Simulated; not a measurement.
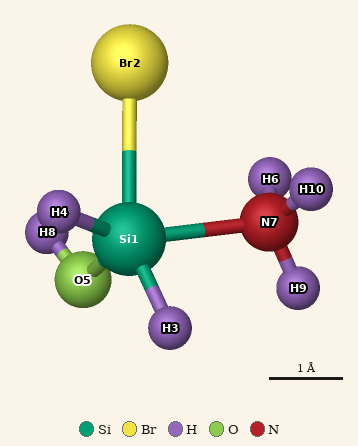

Fig. 1: The input geometry (ball-and-stick view, seen at a tilt; atoms are numbered from 1 in the order of the input).

Molecular dynamics, with input and output: SiNH6BrO (part 1 of 5)

SiNH6BrO, computed with RKS BHLYP-D4/def2-SVP.

It belongs to a series of runs on one base structure; here: dynamics from the highest image of the converged band. Figures and captions count atoms from 1; the log counts them from 0 in places.

## Input file
```yaml
crystal:
  periodic: [false, false, false]
  atoms:
    - { symbol: Si, position_ang: [-0.241144, -0.146484, -0.804172] }
    - { symbol: Br, position_ang: [2.206193, -0.438468, -0.47399] }
    - { symbol: H, position_ang: [-1.497748, 0.667333, -0.854759] }
    - { symbol: H, position_ang: [0.083694, -0.129126, -2.248275] }
    - { symbol: O, position_ang: [-0.73033, -1.591113, -0.174462] }
    - { symbol: H, position_ang: [0.654288, 0.321335, 1.544195] }
    - { symbol: "N", position_ang: [0.019642, 0.850294, 0.954385] }
    - { symbol: H, position_ang: [-0.055086, -2.266985, -0.176594] }
    - { symbol: H, position_ang: [-0.877387, 0.968371, 1.415197] }
    - { symbol: H, position_ang: [0.437876, 1.764843, 0.818476] }
basis:
  gaussian: { orbitals: def2-SVP }
hamiltonian:
  xc: { name: BHLYP }
  dispersion: d4
md:
  timestep: 0.5
  n_steps: 200
  ensemble: nve
  temperature: 300.0
  initial_velocities: maxwell_boltzmann
  seed: 11764
```

Launched with:
```bash
dft run input.yaml --threads 2 --pin off --max-ram 3072MiB --backend cpu --events-out ev --progress --plain --runs-dir out
```

## Output
```
Engine: dft, aarch64-unknown-linux-gnu
Functional definition: BHLYP
  parameter a = 0.5
  exchange = (1 - a)*b88_x + a*exact_x
  correlation = lyp_c
1124 factors; integrals over basis functions are off by at most 5.8e-4 eV
mean field evaluation 1: about -81539.9179 eV, gradient 5.1e1 eV
mean field evaluation 2: about -81539.4759 eV, gradient 5.4e1 eV
mean field evaluation 4: about -81544.5818 eV, gradient 1.9e0 eV
mean field evaluation 8: about -81544.6119 eV, gradient 1.4e-1 eV
mean field evaluation 16: about -81544.6119 eV, gradient 7.1e-5 eV
mean field -81544.61188544 eV, -2996.7092138669 hartree, gradient 7.1e-5 eV, S^2 0.000000; 0 other end points of the search recorded, 0 dependent functions left out
the calculation of the forces begins
reference -81544.61205742 eV, -2996.7092201869 hartree; 35, 35 occupied and 73, 73 virtual orbitals, 1124 factors
md step     0: t =     0.00 fs  T =   300.0 K  F+E_penalty+E_count = -81544.89604266 eV  E_kin = 0.310224 eV  conserved = -81544.58581866 eV  (26 SCF iters)
these checks for a lower state are left out or cut short: starts, cluster_reference, orbital_swaps, neighbouring_geometries, increment
1124 factors; integrals over basis functions are off by at most 5.8e-4 eV
mean field -81544.59913970 eV, -2996.7087454696 hartree, gradient 1.2e-5 eV, S^2 0.000000; 0 other end points of the search recorded, 0 dependent functions left out
the calculation of the forces begins
reference -81544.59931153 eV, -2996.7087517840 hartree; 35, 35 occupied and 73, 73 virtual orbitals, 1124 factors
md step     1: t =     0.50 fs  T =   288.1 K  F+E_penalty+E_count = -81544.88345853 eV  E_kin = 0.297883 eV  conserved = -81544.58557540 eV  (30 SCF iters, 3 dispersion substeps)
[... from here on the SCF iterations and repeated set-up lines of each step are left out, up to the last step ...]
md step     2: t =     1.00 fs  T =   257.8 K  F+E_penalty+E_count = -81544.85112487 eV  E_kin = 0.266588 eV  conserved = -81544.58453660 eV  (30 SCF iters, 3 dispersion substeps)
md step     3: t =     1.50 fs  T =   224.6 K  F+E_penalty+E_count = -81544.81550166 eV  E_kin = 0.232215 eV  conserved = -81544.58328642 eV  (30 SCF iters, 3 dispersion substeps)
md step     4: t =     2.00 fs  T =   205.9 K  F+E_penalty+E_count = -81544.79567969 eV  E_kin = 0.212925 eV  conserved = -81544.58275499 eV  (24 SCF iters, 3 dispersion substeps)
md step     5: t =     2.50 fs  T =   209.2 K  F+E_penalty+E_count = -81544.79970023 eV  E_kin = 0.216354 eV  conserved = -81544.58334586 eV  (23 SCF iters, 3 dispersion substeps)
md step     6: t =     3.00 fs  T =   226.5 K  F+E_penalty+E_count = -81544.81872096 eV  E_kin = 0.234209 eV  conserved = -81544.58451208 eV  (30 SCF iters, 3 dispersion substeps)
md step     7: t =     3.50 fs  T =   241.3 K  F+E_penalty+E_count = -81544.83485777 eV  E_kin = 0.249485 eV  conserved = -81544.58537324 eV  (31 SCF iters, 3 dispersion substeps)
md step     8: t =     4.00 fs  T =   240.6 K  F+E_penalty+E_count = -81544.83425181 eV  E_kin = 0.248762 eV  conserved = -81544.58548971 eV  (31 SCF iters, 3 dispersion substeps)
md step     9: t =     4.50 fs  T =   221.7 K  F+E_penalty+E_count = -81544.81419712 eV  E_kin = 0.229223 eV  conserved = -81544.58497414 eV  (30 SCF iters, 3 dispersion substeps)
md step    10: t =     5.00 fs  T =   191.3 K  F+E_penalty+E_count = -81544.78200330 eV  E_kin = 0.197823 eV  conserved = -81544.58418043 eV  (30 SCF iters, 3 dispersion substeps)
md step    11: t =     5.50 fs  T =   160.8 K  F+E_penalty+E_count = -81544.74973990 eV  E_kin = 0.166292 eV  conserved = -81544.58344789 eV  (24 SCF iters, 3 dispersion substeps)
md step    12: t =     6.00 fs  T =   141.0 K  F+E_penalty+E_count = -81544.72881294 eV  E_kin = 0.145794 eV  conserved = -81544.58301895 eV  (23 SCF iters, 3 dispersion substeps)
md step    13: t =     6.50 fs  T =   138.2 K  F+E_penalty+E_count = -81544.72594727 eV  E_kin = 0.142914 eV  conserved = -81544.58303290 eV  (24 SCF iters, 3 dispersion substeps)
md step    14: t =     7.00 fs  T =   152.2 K  F+E_penalty+E_count = -81544.74088627 eV  E_kin = 0.157372 eV  conserved = -81544.58351459 eV  (24 SCF iters, 3 dispersion substeps)
md step    15: t =     7.50 fs  T =   175.7 K  F+E_penalty+E_count = -81544.76607497 eV  E_kin = 0.181739 eV  conserved = -81544.58433612 eV  (24 SCF iters, 3 dispersion substeps)
md step    16: t =     8.00 fs  T =   197.0 K  F+E_penalty+E_count = -81544.78887357 eV  E_kin = 0.203689 eV  conserved = -81544.58518442 eV  (30 SCF iters, 3 dispersion substeps)
md step    17: t =     8.50 fs  T =   204.1 K  F+E_penalty+E_count = -81544.79664818 eV  E_kin = 0.211043 eV  conserved = -81544.58560522 eV  (30 SCF iters, 3 dispersion substeps)
md step    18: t =     9.00 fs  T =   192.0 K  F+E_penalty+E_count = -81544.78376179 eV  E_kin = 0.198533 eV  conserved = -81544.58522914 eV  (26 SCF iters, 3 dispersion substeps)
md step    19: t =     9.50 fs  T =   166.9 K  F+E_penalty+E_count = -81544.75679117 eV  E_kin = 0.172631 eV  conserved = -81544.58416001 eV  (31 SCF iters, 3 dispersion substeps)
md step    20: t =    10.00 fs  T =   144.3 K  F+E_penalty+E_count = -81544.73238219 eV  E_kin = 0.149249 eV  conserved = -81544.58313357 eV  (24 SCF iters, 3 dispersion substeps)
md step    21: t =    10.50 fs  T =   138.4 K  F+E_penalty+E_count = -81544.72610378 eV  E_kin = 0.143137 eV  conserved = -81544.58296673 eV  (24 SCF iters, 3 dispersion substeps)
md step    22: t =    11.00 fs  T =   151.7 K  F+E_penalty+E_count = -81544.74055958 eV  E_kin = 0.156832 eV  conserved = -81544.58372738 eV  (24 SCF iters, 3 dispersion substeps)
md step    23: t =    11.50 fs  T =   173.7 K  F+E_penalty+E_count = -81544.76429923 eV  E_kin = 0.179575 eV  conserved = -81544.58472452 eV  (30 SCF iters, 3 dispersion substeps)
md step    24: t =    12.00 fs  T =   190.0 K  F+E_penalty+E_count = -81544.78176274 eV  E_kin = 0.196484 eV  conserved = -81544.58527876 eV  (30 SCF iters, 3 dispersion substeps)
md step    25: t =    12.50 fs  T =   191.9 K  F+E_penalty+E_count = -81544.78361803 eV  E_kin = 0.198408 eV  conserved = -81544.58521027 eV  (30 SCF iters, 3 dispersion substeps)
md step    26: t =    13.00 fs  T =   179.3 K  F+E_penalty+E_count = -81544.77007566 eV  E_kin = 0.185362 eV  conserved = -81544.58471403 eV  (30 SCF iters, 3 dispersion substeps)
md step    27: t =    13.50 fs  T =   158.8 K  F+E_penalty+E_count = -81544.74832733 eV  E_kin = 0.164253 eV  conserved = -81544.58407461 eV  (30 SCF iters, 3 dispersion substeps)
md step    28: t =    14.00 fs  T =   139.9 K  F+E_penalty+E_count = -81544.72817318 eV  E_kin = 0.144647 eV  conserved = -81544.58352599 eV  (24 SCF iters, 3 dispersion substeps)
md step    29: t =    14.50 fs  T =   130.5 K  F+E_penalty+E_count = -81544.71817851 eV  E_kin = 0.134942 eV  conserved = -81544.58323637 eV  (24 SCF iters, 3 dispersion substeps)
md step    30: t =    15.00 fs  T =   134.9 K  F+E_penalty+E_count = -81544.72285967 eV  E_kin = 0.139546 eV  conserved = -81544.58331354 eV  (24 SCF iters, 3 dispersion substeps)
md step    31: t =    15.50 fs  T =   152.0 K  F+E_penalty+E_count = -81544.74095794 eV  E_kin = 0.157181 eV  conserved = -81544.58377676 eV  (25 SCF iters, 3 dispersion substeps)
md step    32: t =    16.00 fs  T =   174.8 K  F+E_penalty+E_count = -81544.76527572 eV  E_kin = 0.180780 eV  conserved = -81544.58449547 eV  (30 SCF iters, 3 dispersion substeps)
md step    33: t =    16.50 fs  T =   193.2 K  F+E_penalty+E_count = -81544.78496045 eV  E_kin = 0.199816 eV  conserved = -81544.58514463 eV  (30 SCF iters, 3 dispersion substeps)
md step    34: t =    17.00 fs  T =   198.6 K  F+E_penalty+E_count = -81544.79068048 eV  E_kin = 0.205387 eV  conserved = -81544.58529315 eV  (31 SCF iters, 3 dispersion substeps)
md step    35: t =    17.50 fs  T =   189.9 K  F+E_penalty+E_count = -81544.78104059 eV  E_kin = 0.196325 eV  conserved = -81544.58471571 eV  (30 SCF iters, 3 dispersion substeps)
md step    36: t =    18.00 fs  T =   175.7 K  F+E_penalty+E_count = -81544.76546547 eV  E_kin = 0.181709 eV  conserved = -81544.58375670 eV  (31 SCF iters, 3 dispersion substeps)
md step    37: t =    18.50 fs  T =   169.7 K  F+E_penalty+E_count = -81544.75864192 eV  E_kin = 0.175433 eV  conserved = -81544.58320845 eV  (27 SCF iters, 3 dispersion substeps)
md step    38: t =    19.00 fs  T =   179.2 K  F+E_penalty+E_count = -81544.76888525 eV  E_kin = 0.185351 eV  conserved = -81544.58353415 eV  (24 SCF iters, 3 dispersion substeps)
md step    39: t =    19.50 fs  T =   200.3 K  F+E_penalty+E_count = -81544.79145869 eV  E_kin = 0.207099 eV  conserved = -81544.58436003 eV  (30 SCF iters, 3 dispersion substeps)
md step    40: t =    20.00 fs  T =   221.3 K  F+E_penalty+E_count = -81544.81379234 eV  E_kin = 0.228821 eV  conserved = -81544.58497121 eV  (30 SCF iters, 3 dispersion substeps)
md step    41: t =    20.50 fs  T =   233.0 K  F+E_penalty+E_count = -81544.82593234 eV  E_kin = 0.240894 eV  conserved = -81544.58503854 eV  (30 SCF iters, 3 dispersion substeps)
md step    42: t =    21.00 fs  T =   233.3 K  F+E_penalty+E_count = -81544.82591989 eV  E_kin = 0.241217 eV  conserved = -81544.58470251 eV  (31 SCF iters, 3 dispersion substeps)
md step    43: t =    21.50 fs  T =   226.3 K  F+E_penalty+E_count = -81544.81823828 eV  E_kin = 0.233996 eV  conserved = -81544.58424270 eV  (30 SCF iters, 3 dispersion substeps)
md step    44: t =    22.00 fs  T =   218.4 K  F+E_penalty+E_count = -81544.80972116 eV  E_kin = 0.225869 eV  conserved = -81544.58385181 eV  (30 SCF iters, 3 dispersion substeps)
md step    45: t =    22.50 fs  T =   215.4 K  F+E_penalty+E_count = -81544.80640693 eV  E_kin = 0.222785 eV  conserved = -81544.58362167 eV  (25 SCF iters, 3 dispersion substeps)
md step    46: t =    23.00 fs  T =   220.7 K  F+E_penalty+E_count = -81544.81187072 eV  E_kin = 0.228268 eV  conserved = -81544.58360253 eV  (25 SCF iters, 3 dispersion substeps)
md step    47: t =    23.50 fs  T =   234.5 K  F+E_penalty+E_count = -81544.82632378 eV  E_kin = 0.242495 eV  conserved = -81544.58382874 eV  (25 SCF iters, 3 dispersion substeps)
md step    48: t =    24.00 fs  T =   253.2 K  F+E_penalty+E_count = -81544.84615208 eV  E_kin = 0.261873 eV  conserved = -81544.58427935 eV  (30 SCF iters, 3 dispersion substeps)
md step    49: t =    24.50 fs  T =   270.4 K  F+E_penalty+E_count = -81544.86445685 eV  E_kin = 0.279653 eV  conserved = -81544.58480418 eV  (30 SCF iters, 3 dispersion substeps)
md step    50: t =    25.00 fs  T =   279.0 K  F+E_penalty+E_count = -81544.87361708 eV  E_kin = 0.288523 eV  conserved = -81544.58509362 eV  (29 SCF iters, 3 dispersion substeps)
md step    51: t =    25.50 fs  T =   275.8 K  F+E_penalty+E_count = -81544.87004413 eV  E_kin = 0.285211 eV  conserved = -81544.58483349 eV  (29 SCF iters, 3 dispersion substeps)
md step    52: t =    26.00 fs  T =   265.4 K  F+E_penalty+E_count = -81544.85855039 eV  E_kin = 0.274486 eV  conserved = -81544.58406470 eV  (29 SCF iters, 3 dispersion substeps)
md step    53: t =    26.50 fs  T =   259.0 K  F+E_penalty+E_count = -81544.85116136 eV  E_kin = 0.267779 eV  conserved = -81544.58338239 eV  (29 SCF iters, 3 dispersion substeps)
md step    54: t =    27.00 fs  T =   265.6 K  F+E_penalty+E_count = -81544.85812431 eV  E_kin = 0.274662 eV  conserved = -81544.58346204 eV  (24 SCF iters, 3 dispersion substeps)
md step    55: t =    27.50 fs  T =   284.3 K  F+E_penalty+E_count = -81544.87824387 eV  E_kin = 0.293970 eV  conserved = -81544.58427355 eV  (31 SCF iters, 3 dispersion substeps)
md step    56: t =    28.00 fs  T =   303.9 K  F+E_penalty+E_count = -81544.89934711 eV  E_kin = 0.314255 eV  conserved = -81544.58509246 eV  (26 SCF iters, 3 dispersion substeps)
md step    57: t =    28.50 fs  T =   312.7 K  F+E_penalty+E_count = -81544.90868857 eV  E_kin = 0.323377 eV  conserved = -81544.58531170 eV  (30 SCF iters, 3 dispersion substeps)
md step    58: t =    29.00 fs  T =   306.7 K  F+E_penalty+E_count = -81544.90210707 eV  E_kin = 0.317179 eV  conserved = -81544.58492782 eV  (31 SCF iters, 3 dispersion substeps)
md step    59: t =    29.50 fs  T =   290.4 K  F+E_penalty+E_count = -81544.88465351 eV  E_kin = 0.300338 eV  conserved = -81544.58431511 eV  (31 SCF iters, 3 dispersion substeps)
md step    60: t =    30.00 fs  T =   272.2 K  F+E_penalty+E_count = -81544.86532511 eV  E_kin = 0.281504 eV  conserved = -81544.58382108 eV  (31 SCF iters, 3 dispersion substeps)
md step    61: t =    30.50 fs  T =   259.3 K  F+E_penalty+E_count = -81544.85172297 eV  E_kin = 0.268130 eV  conserved = -81544.58359286 eV  (31 SCF iters, 3 dispersion substeps)
md step    62: t =    31.00 fs  T =   255.2 K  F+E_penalty+E_count = -81544.84750348 eV  E_kin = 0.263878 eV  conserved = -81544.58362520 eV  (24 SCF iters, 3 dispersion substeps)
md step    63: t =    31.50 fs  T =   259.5 K  F+E_penalty+E_count = -81544.85221306 eV  E_kin = 0.268350 eV  conserved = -81544.58386303 eV  (24 SCF iters, 3 dispersion substeps)
md step    64: t =    32.00 fs  T =   268.7 K  F+E_penalty+E_count = -81544.86208641 eV  E_kin = 0.277838 eV  conserved = -81544.58424817 eV  (30 SCF iters, 3 dispersion substeps)
md step    65: t =    32.50 fs  T =   277.0 K  F+E_penalty+E_count = -81544.87110733 eV  E_kin = 0.286423 eV  conserved = -81544.58468458 eV  (31 SCF iters, 3 dispersion substeps)
md step    66: t =    33.00 fs  T =   278.3 K  F+E_penalty+E_count = -81544.87275513 eV  E_kin = 0.287779 eV  conserved = -81544.58497654 eV  (31 SCF iters, 3 dispersion substeps)
md step    67: t =    33.50 fs  T =   269.2 K  F+E_penalty+E_count = -81544.86318669 eV  E_kin = 0.278336 eV  conserved = -81544.58485071 eV  (29 SCF iters, 3 dispersion substeps)
md step    68: t =    34.00 fs  T =   252.4 K  F+E_penalty+E_count = -81544.84523292 eV  E_kin = 0.261052 eV  conserved = -81544.58418114 eV  (29 SCF iters, 3 dispersion substeps)
md step    69: t =    34.50 fs  T =   238.3 K  F+E_penalty+E_count = -81544.82973973 eV  E_kin = 0.246431 eV  conserved = -81544.58330883 eV  (30 SCF iters, 3 dispersion substeps)
md step    70: t =    35.00 fs  T =   238.9 K  F+E_penalty+E_count = -81544.83000038 eV  E_kin = 0.247037 eV  conserved = -81544.58296357 eV  (24 SCF iters, 3 dispersion substeps)
md step    71: t =    35.50 fs  T =   258.7 K  F+E_penalty+E_count = -81544.85105692 eV  E_kin = 0.267506 eV  conserved = -81544.58355123 eV  (24 SCF iters, 3 dispersion substeps)
md step    72: t =    36.00 fs  T =   289.5 K  F+E_penalty+E_count = -81544.88402012 eV  E_kin = 0.299394 eV  conserved = -81544.58462568 eV  (30 SCF iters, 3 dispersion substeps)
md step    73: t =    36.50 fs  T =   316.4 K  F+E_penalty+E_count = -81544.91253387 eV  E_kin = 0.327182 eV  conserved = -81544.58535164 eV  (29 SCF iters, 3 dispersion substeps)
md step    74: t =    37.00 fs  T =   328.5 K  F+E_penalty+E_count = -81544.92502117 eV  E_kin = 0.339710 eV  conserved = -81544.58531113 eV  (29 SCF iters, 3 dispersion substeps)
md step    75: t =    37.50 fs  T =   325.5 K  F+E_penalty+E_count = -81544.92128802 eV  E_kin = 0.336594 eV  conserved = -81544.58469411 eV  (26 SCF iters, 3 dispersion substeps)
md step    76: t =    38.00 fs  T =   315.5 K  F+E_penalty+E_count = -81544.91016814 eV  E_kin = 0.326213 eV  conserved = -81544.58395545 eV  (30 SCF iters, 3 dispersion substeps)
md step    77: t =    38.50 fs  T =   308.8 K  F+E_penalty+E_count = -81544.90280173 eV  E_kin = 0.319338 eV  conserved = -81544.58346353 eV  (31 SCF iters, 3 dispersion substeps)
md step    78: t =    39.00 fs  T =   312.8 K  F+E_penalty+E_count = -81544.90684443 eV  E_kin = 0.323476 eV  conserved = -81544.58336830 eV  (25 SCF iters, 3 dispersion substeps)
md step    79: t =    39.50 fs  T =   329.0 K  F+E_penalty+E_count = -81544.92389002 eV  E_kin = 0.340253 eV  conserved = -81544.58363670 eV  (24 SCF iters, 3 dispersion substeps)
md step    80: t =    40.00 fs  T =   353.6 K  F+E_penalty+E_count = -81544.94978461 eV  E_kin = 0.365640 eV  conserved = -81544.58414487 eV  (30 SCF iters, 3 dispersion substeps)
md step    81: t =    40.50 fs  T =   378.9 K  F+E_penalty+E_count = -81544.97654301 eV  E_kin = 0.391808 eV  conserved = -81544.58473530 eV  (30 SCF iters, 3 dispersion substeps)
md step    82: t =    41.00 fs  T =   396.3 K  F+E_penalty+E_count = -81544.99498202 eV  E_kin = 0.409772 eV  conserved = -81544.58521052 eV  (30 SCF iters, 3 dispersion substeps)
md step    83: t =    41.50 fs  T =   399.1 K  F+E_penalty+E_count = -81544.99801988 eV  E_kin = 0.412702 eV  conserved = -81544.58531802 eV  (29 SCF iters, 3 dispersion substeps)
md step    84: t =    42.00 fs  T =   386.6 K  F+E_penalty+E_count = -81544.98462403 eV  E_kin = 0.399781 eV  conserved = -81544.58484327 eV  (29 SCF iters, 3 dispersion substeps)
md step    85: t =    42.50 fs  T =   366.4 K  F+E_penalty+E_count = -81544.96276028 eV  E_kin = 0.378888 eV  conserved = -81544.58387216 eV  (30 SCF iters, 3 dispersion substeps)
md step    86: t =    43.00 fs  T =   352.5 K  F+E_penalty+E_count = -81544.94751843 eV  E_kin = 0.364530 eV  conserved = -81544.58298823 eV  (30 SCF iters, 3 dispersion substeps)
md step    87: t =    43.50 fs  T =   357.1 K  F+E_penalty+E_count = -81544.95214738 eV  E_kin = 0.369221 eV  conserved = -81544.58292626 eV  (30 SCF iters, 3 dispersion substeps)
md step    88: t =    44.00 fs  T =   380.7 K  F+E_penalty+E_count = -81544.97745393 eV  E_kin = 0.393644 eV  conserved = -81544.58380944 eV  (30 SCF iters, 3 dispersion substeps)
md step    89: t =    44.50 fs  T =   411.2 K  F+E_penalty+E_count = -81545.01018209 eV  E_kin = 0.425229 eV  conserved = -81544.58495329 eV  (30 SCF iters, 3 dispersion substeps)
md step    90: t =    45.00 fs  T =   432.6 K  F+E_penalty+E_count = -81545.03294131 eV  E_kin = 0.447381 eV  conserved = -81544.58556001 eV  (29 SCF iters, 3 dispersion substeps)
md step    91: t =    45.50 fs  T =   435.9 K  F+E_penalty+E_count = -81545.03608789 eV  E_kin = 0.450722 eV  conserved = -81544.58536564 eV  (29 SCF iters, 3 dispersion substeps)
md step    92: t =    46.00 fs  T =   423.1 K  F+E_penalty+E_count = -81545.02213078 eV  E_kin = 0.437504 eV  conserved = -81544.58462664 eV  (30 SCF iters, 3 dispersion substeps)
md step    93: t =    46.50 fs  T =   404.7 K  F+E_penalty+E_count = -81545.00222771 eV  E_kin = 0.418447 eV  conserved = -81544.58378082 eV  (26 SCF iters, 3 dispersion substeps)
md step    94: t =    47.00 fs  T =   392.9 K  F+E_penalty+E_count = -81544.98951368 eV  E_kin = 0.406321 eV  conserved = -81544.58319291 eV  (30 SCF iters, 3 dispersion substeps)
md step    95: t =    47.50 fs  T =   396.7 K  F+E_penalty+E_count = -81544.99327438 eV  E_kin = 0.410217 eV  conserved = -81544.58305727 eV  (30 SCF iters, 3 dispersion substeps)
md step    96: t =    48.00 fs  T =   418.1 K  F+E_penalty+E_count = -81545.01572215 eV  E_kin = 0.432333 eV  conserved = -81544.58338866 eV  (30 SCF iters, 3 dispersion substeps)
md step    97: t =    48.50 fs  T =   452.2 K  F+E_penalty+E_count = -81545.05165122 eV  E_kin = 0.467595 eV  conserved = -81544.58405649 eV  (31 SCF iters, 3 dispersion substeps)
md step    98: t =    49.00 fs  T =   489.0 K  F+E_penalty+E_count = -81545.09049345 eV  E_kin = 0.505663 eV  conserved = -81544.58483089 eV  (31 SCF iters, 3 dispersion substeps)
md step    99: t =    49.50 fs  T =   517.0 K  F+E_penalty+E_count = -81545.12006433 eV  E_kin = 0.534653 eV  conserved = -81544.58541136 eV  (30 SCF iters, 3 dispersion substeps)
md step   100: t =    50.00 fs  T =   527.9 K  F+E_penalty+E_count = -81545.13140128 eV  E_kin = 0.545924 eV  conserved = -81544.58547713 eV  (30 SCF iters, 3 dispersion substeps)
md step   101: t =    50.50 fs  T =   521.1 K  F+E_penalty+E_count = -81545.12369474 eV  E_kin = 0.538851 eV  conserved = -81544.58484417 eV  (29 SCF iters, 3 dispersion substeps)
md step   102: t =    51.00 fs  T =   505.8 K  F+E_penalty+E_count = -81545.10673543 eV  E_kin = 0.522994 eV  conserved = -81544.58374112 eV  (30 SCF iters, 3 dispersion substeps)
md step   103: t =    51.50 fs  T =   497.2 K  F+E_penalty+E_count = -81545.09704105 eV  E_kin = 0.514157 eV  conserved = -81544.58288363 eV  (30 SCF iters, 3 dispersion substeps)
md step   104: t =    52.00 fs  T =   506.9 K  F+E_penalty+E_count = -81545.10719065 eV  E_kin = 0.524224 eV  conserved = -81544.58296655 eV  (29 SCF iters, 3 dispersion substeps)
```

The BHLYP-D4/def2-SVP dynamics run behind this (10 atoms in its input) took 11 min on 2 threads of Arm Neoverse V1, with a peak memory of 0.25 GiB. The host was shared with other jobs. The program was a development build.
